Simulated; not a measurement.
# States layer by layer in Sr/Mo(110)

The density of states of Sr/Mo(110), projected onto the atoms of each layer (LDA, 6 × 6 k-points in the plane). Symbols along the top name the layers, the dashed line is the Fermi level. The brightest or darkest 1 % of values share one colour.

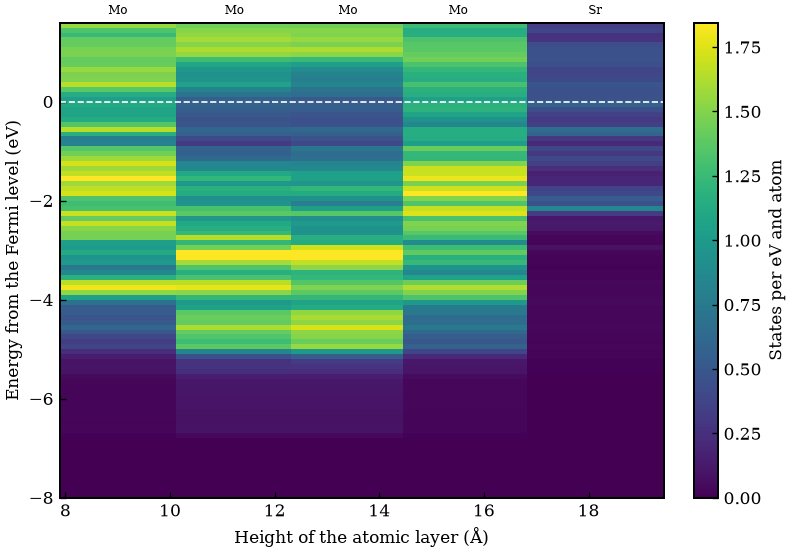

Within 1 eV of the Fermi level the Mo layer at 9.0 Å has the most states, 1.28 per eV and atom, and the Sr layer at 18.1 Å (one atom a cell, where full layers have four) the fewest, 0.43. There is one Sr atom to 28.1 Å² of surface. Sr sits on the upper face alone. The lower face is bare. Only some of the empty bands were computed, so the map stops below the last of them and may lack states near its top.

Measured cost: 5.6 min on 4 threads of Arm Neoverse V2, shared host (relaxation of atoms and DOS, LDA, SrMo16, 17 atoms, k-mesh 6×6×1, cutoff 420 eV).
